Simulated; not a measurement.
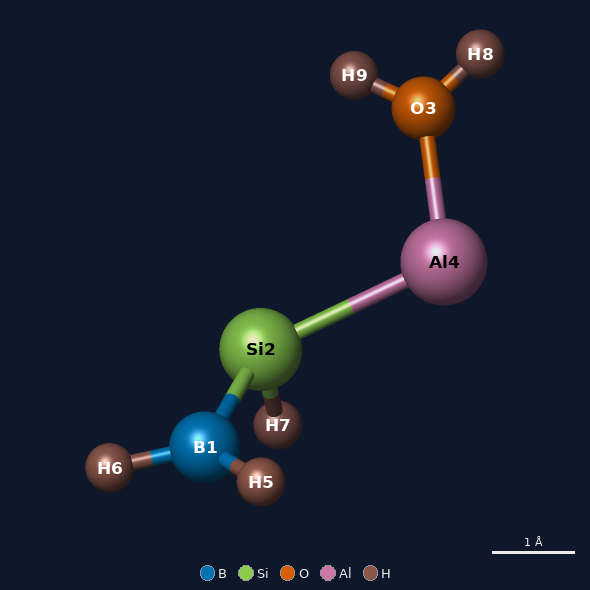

Atoms carry their numbers in the input. The species has charge +1 and is a spin singlet. Computed geometry: PBE0-D4/def2-TZVP optimisation. No frequency run is at hand to confirm it as a minimum.

What are the angles Si2–B1–H5, Si2–B1–H6, B1–Si2–Al4, B1–Si2–H7, Al4–Si2–H7, Al4–O3–H8, Al4–O3–H9, Si2–Al4–O3?

| angle | degrees |
| --- | --- |
| Si2–B1–H5 | 122.7 |
| Si2–B1–H6 | 117.6 |
| B1–Si2–Al4 | 121.6 |
| B1–Si2–H7 | 103.3 |
| Al4–Si2–H7 | 101.0 |
| Al4–O3–H8 | 125.8 |
| Al4–O3–H9 | 124.8 |
| Si2–Al4–O3 | 106.3 |

Time and hardware: the PBE0-D4/def2-TZVP run behind this (9 atoms in its input) took 49 s on 2 threads of Arm Neoverse V2. The host was shared, so the time is rough. The program was a development build.
